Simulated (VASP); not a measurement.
**MgH12Cl2O6 (Bischofite) with PBEsol: from relaxation to properties**

What structure does MgH12Cl2O6 (Bischofite) take at this level, and what are its properties? The steps: relaxing cell and atoms (PBEsol), second relaxation, density, ELF and potential (PBEsol), bands along the symmetry lines (PBEsol), total and projected DOS (PBEsol), independent-particle dielectric function (PBEsol), dielectric tensor and Born charges (PBEsol) and band structure (PBEsol), changed input. The start is a cell from a database of measured crystal structures.

Program: VASP 6.6.1. Level of theory: PBEsol; plane waves and PAW (Mg, H, Cl, O). Results are calculated unless marked as measured.

## 1. Set-up

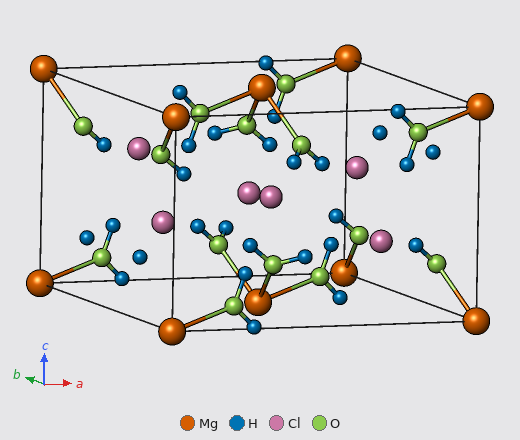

The starting structure, seen slightly off an axis (magnesium orange, hydrogen blue, chlorine pink, oxygen green). This picture shows the conventional cell, with its axes. Bonds to atoms that aren't drawn are left out. Some periodic images of atoms are drawn too.

## 2. Relaxing cell and atoms (PBEsol)

Properties are meant for the cell that this level of theory prefers, so cell and atoms are relaxed first (ISIF = 3) until forces and stress are small; EDIFFG sets the threshold. PBEsol restores the gradient expansion of exchange and is tuned for the cells of solids.

Input file INCAR:

```
SYSTEM = MgH12Cl2O6
PREC = Accurate
ENCUT = 520
EDIFF = 1E-06
NELM = 100
ISMEAR = 0
SIGMA = 0.05
LREAL = Auto
ALGO = Fast
GGA = PS
NBANDS = 53
LORBIT = 11
LWAVE = .FALSE.
LCHARG = .FALSE.
KPAR = 8
IBRION = 2
NSW = 60
ISIF = 3
EDIFFG = -0.01
```

Input file POSCAR:

```
MgH12Cl2O6
1.0
    4.9303500000     -3.5535500000      0.0000000000
    4.9303500000      3.5535500000      0.0000000000
   -0.3980852149      0.0000000000      6.0606402180
Mg H Cl O
1 12 2 6
Direct
    0.0000000000      0.0000000000      0.0000000000
    0.2372000000      0.2372000000      0.2583000000
    0.7628000000      0.7628000000      0.7417000000
    0.2693000000      0.2693000000      0.0083000000
    0.7307000000      0.7307000000      0.9917000000
    0.7212000000      0.3206000000      0.2784000000
    0.6794000000      0.2788000000      0.7216000000
    0.2788000000      0.6794000000      0.7216000000
    0.3206000000      0.7212000000      0.2784000000
    0.6855000000      0.0823000000      0.3151000000
    0.9177000000      0.3145000000      0.6849000000
    0.3145000000      0.9177000000      0.6849000000
    0.0823000000      0.6855000000      0.3151000000
    0.3176000000      0.3176000000      0.6122000000
    0.6824000000      0.6824000000      0.3878000000
    0.2019000000      0.2019000000      0.1095000000
    0.7981000000      0.7981000000      0.8905000000
    0.7504000000      0.1638000000      0.2233000000
    0.8362000000      0.2496000000      0.7767000000
    0.2496000000      0.8362000000      0.7767000000
    0.1638000000      0.7504000000      0.2233000000
```

Input file KPOINTS:

```
Automatic mesh
0
Gamma
5 5 5
0 0 0
```

The projector-augmented-wave data sets are Mg, H, Cl and O (PBE family, release 64).

Launch:

```
mpirun -np 8 vasp_std
```

The log of the run:

```text
[banner, memory and clock lines left out]
running    8 mpi-ranks, on    1 nodes
[...]
|                                                                             |
|           W    W    AA    RRRRR   N    N  II  N    N   GGGG   !!!           |
|           W    W   A  A   R    R  NN   N  II  NN   N  G    G  !!!           |
|           W    W  A    A  R    R  N N  N  II  N N  N  G       !!!           |
|           W WW W  AAAAAA  RRRRR   N  N N  II  N  N N  G  GGG   !            |
|           WW  WW  A    A  R   R   N   NN  II  N   NN  G    G                |
|           W    W  A    A  R    R  N    N  II  N    N   GGGG   !!!           |
|                                                                             |
|     For optimal performance we recommend to set                             |
|       NCORE = 2 up to number-of-cores-per-socket                            |
|     NCORE specifies how many cores store one orbital (NPAR=cpu/NCORE).      |
|     This setting can greatly improve the performance of VASP for DFT.       |
|     The default, NCORE=1 might be grossly inefficient on modern             |
|     multi-core architectures or massively parallel machines. Do your        |
|     Unfortunately you need to use the default for GW and RPA                |
|     calculations (for HF NCORE is supported but not extensively tested      |
|     yet).                                                                   |
|                                                                             |

|                                                                             |
|               ----> ADVICE to this user running VASP <----                  |
|                                                                             |
|     You enforced a specific xc type in the INCAR file but a different       |
|     [... a line on the potential file left out ...]
|     I HOPE YOU KNOW WHAT YOU ARE DOING!                                     |
|                                                                             |

 LDA part: xc-table for (Slater+PW92), standard interpolation
 POSCAR, INCAR and KPOINTS ok, starting setup
[...]
entering main loop
       N       E                     dE             d eps       ncg     rms          rms(c)
DAV:   1     0.338433121516E+03    0.33843E+03   -0.30594E+04  4230   0.107E+03
DAV:   2    -0.806422699255E+02   -0.41908E+03   -0.40374E+03  5270   0.249E+02
DAV:   3    -0.110405030530E+03   -0.29763E+02   -0.29593E+02  5156   0.677E+01
DAV:   4    -0.110712262558E+03   -0.30723E+00   -0.30689E+00  5108   0.781E+00
[...]
RMM:  14    -0.101316083327E+03   -0.84768E-07   -0.56026E-05  4134   0.283E-02    0.956E-03
RMM:  15    -0.101316081285E+03    0.20421E-05   -0.56277E-06  3872   0.905E-03    0.148E-03
RMM:  16    -0.101316081575E+03   -0.29045E-06   -0.12203E-06  2967   0.442E-03
   1 F= -.10131608E+03 E0= -.10131608E+03  d E =-.101316E+03
[... from here on, the cycles between the ionic steps are left out ...]
   2 F= -.97297388E+02 E0= -.97297388E+02  d E =0.401869E+01
   6 F= -.10168274E+03 E0= -.10168274E+03  d E =0.733868E-01
  11 F= -.10180074E+03 E0= -.10180074E+03  d E =-.778749E-02
  16 F= -.10182963E+03 E0= -.10182963E+03  d E =-.842820E-02
  21 F= -.10183308E+03 E0= -.10183308E+03  d E =-.275226E-02
  26 F= -.10183808E+03 E0= -.10183808E+03  d E =-.499571E-02
  31 F= -.10184042E+03 E0= -.10184042E+03  d E =-.166364E-03
  36 F= -.10184104E+03 E0= -.10184104E+03  d E =-.614147E-03
  41 F= -.10184159E+03 E0= -.10184159E+03  d E =-.554774E-03
  46 F= -.10184217E+03 E0= -.10184217E+03  d E =-.724051E-04
  51 F= -.10184271E+03 E0= -.10184271E+03  d E =-.436182E-03
  56 F= -.10184317E+03 E0= -.10184317E+03  d E =-.174298E-03
  59 F= -.10184336E+03 E0= -.10184336E+03  d E =-.357292E-03
  60 F= -.10184340E+03 E0= -.10184340E+03  d E =-.442803E-04
[...]
trial-energy change:   -0.000044  1 .order   -0.000044   -0.000046   -0.000042
 step:   0.1432(harm=  0.4496)  dis= 0.00102  next Energy=  -101.843646 (dE=-0.288E-03)
```

The job ended after 18 min (8 MPI ranks of Intel Xeon 6975P-C (Granite Rapids), shared host; peak memory 4.7 GiB).

The logs omit lines about the potential files and the build; timing stands in the text.

Parts of OUTCAR (step 2):

```text
 k-point     1 :       0.0000    0.0000    0.0000
  band No.  band energies     occupation
    ...
     28      -2.1611      2.00000
     29      -2.1317      2.00000
     30      -1.9671      2.00000
     31      -1.7929      2.00000
     32      -1.7692      2.00000
     33       3.3011      0.00000
     34       5.7447      0.00000
     35       6.1084      0.00000
     36       6.7337      0.00000
     37       7.0217      0.00000
    ...

  Total        0.1014754     -0.0382758      0.1477260      0.0000000      0.0000000     -0.0643879
  in kB        0.8059844     -0.3040119      1.1733370      0.0000000      0.0000000     -0.5114114
  external PRESSURE =       0.5584365 kB  Pullay stress =       0.0000000 kB

 POSITION                                       TOTAL-FORCE (eV/Angst)
 -----------------------------------------------------------------------------------
      0.00000     -0.00000      0.00000         0.000000      0.000000      0.000000
      2.27043      0.00000      1.60187         0.005802      0.000000      0.019219
      7.00684      0.00000      4.39837        -0.005802      0.000000     -0.019219
      2.69425      0.00000      0.05903         0.048305      0.000000     -0.028262
      6.58301      0.00000      5.94120        -0.048305      0.000000      0.028262
      4.96523     -1.34498      1.73048         0.019787      0.007614      0.000597
      4.31204     -1.34498      4.26976        -0.019787      0.007614     -0.000597
      4.31204      1.34498      4.26976        -0.019787     -0.007614     -0.000597
      4.96523      1.34498      1.73048         0.019787     -0.007614      0.000597
      3.54598     -2.07940      1.93174        -0.014944     -0.007593     -0.000680
      5.73129     -2.07940      4.06850         0.014944     -0.007593      0.000680
      5.73129      2.07940      4.06850         0.014944      0.007593      0.000680
      3.54598      2.07940      1.93174        -0.014944      0.007593     -0.000680
      2.80143      0.00000      3.66157        -0.004135      0.000000     -0.005491
[...]
-----------------------------------------------------------------------------------
    total drift:                                0.000000      0.000000      0.000000

  FREE ENERGIE OF THE ION-ELECTRON SYSTEM (eV)
  ---------------------------------------------------
  free  energy   TOTEN  =      -101.8434020096 eV

  energy  without entropy=     -101.8434020096  energy(sigma->0) =     -101.84340201

[... 19 further parts left out ...]
[key lines of the parts left out:]
E-fermi :  -1.5202
```

CONTCAR:

```
MgH12Cl2O6
   1.00000000000000
     4.8387329084501012   -3.4651265611384661   -0.0079063387248136
     4.8387329084501012    3.4651265611384661   -0.0079063387248136
    -0.4001973362108999    0.0000000000000000    6.0160454093486528
  Mg              H               Cl              O
     1    12     2     6
Direct
     0.0000000000000000    0.0000000000000000    0.0000000000000000
     0.2456479054148879    0.2456479054148879    0.2669114734354081
     0.7543520945851125    0.7543520945851125    0.7330885265645914
     0.2788410370533665    0.2788410370533665    0.0105455451064354
     0.7211589629466334    0.7211589629466334    0.9894544548935641
     0.7190970385177968    0.3309504890232706    0.2890234667709047
     0.6690495109767300    0.2809029614822026    0.7109765332290952
     0.2809029614822026    0.6690495109767300    0.7109765332290952
     0.3309504890232706    0.7190970385177968    0.2890234667709047
     0.6797833963813180    0.0796887534156499    0.3220955010114442
     0.9203112465843428    0.3202166036186820    0.6779044989885558
     0.3202166036186820    0.9203112465843428    0.6779044989885558
     0.0796887534156500    0.6797833963813180    0.3220955010114442
     0.3146827726026200    0.3146827726026200    0.6094614708956697
     0.6853172273973804    0.6853172273973804    0.3905385291043301
     0.2041344976616278    0.2041344976616278    0.1121424878571743
     0.7958655023383722    0.7958655023383722    0.8878575121428255
     0.7424264265511381    0.1689047182593989    0.2229011854918960
     0.8310952817406007    0.2575735734488624    0.7770988145081038
     0.2575735734488624    0.8310952817406007    0.7770988145081038
     0.1689047182593989    0.7424264265511381    0.2229011854918960
```

The relaxation used up its NSW steps before forces and stress met EDIFFG.

(Continued in part 2 of 7.)

[Lines on the potential files, build, host, timing and source positions are cut from VASP's logs without a mark.]

[Logs are printed without paths, hosts, clocks, repeated set-up lines and the standing remarks that a program may print on its own settings, such as how far it seeks lower states.]

[Hosts, paths, dates, database ids (printed as entryN), source tags and the programs' standing remarks are cut or masked in the printed files.]

[A measured line is paired with the nearest computed mode of its activity, which favours agreement.]

[In band tables of VASP the shares of atoms and orbitals are scaled to a sum of 1 inside the atoms' spheres.]
